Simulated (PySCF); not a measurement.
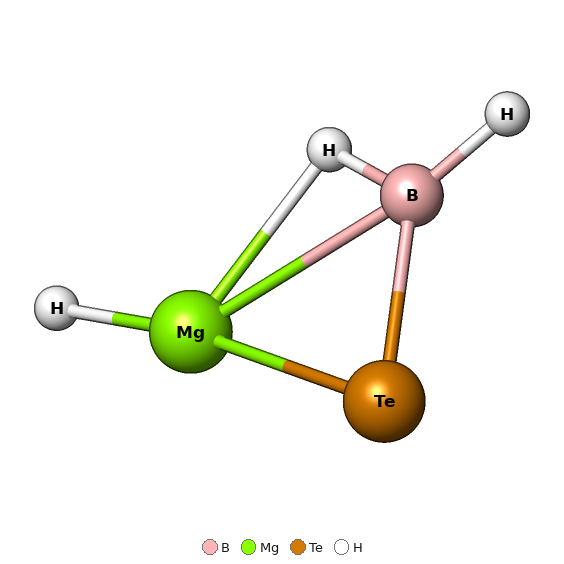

Simulated data, not a measurement (program: PySCF).

Ball-and-stick drawing of a structure. Every bond is drawn as one stick, whatever its order.

> Which formula does it have?

BH3MgTe, 6 atoms: 1 boron, 3 hydrogen, 1 magnesium and 1 tellurium.

> How many sets of symmetry-equivalent atoms are there?

6: 1 B, 1 Mg, 1 Te, 1 H, 1 H, 1 H.

The PBE0-D4/def2-TZVP run behind this (6 atoms in its input) took 49 s of wall time on 2 threads of Intel Xeon at 2.6 GHz. The host was shared with other jobs.
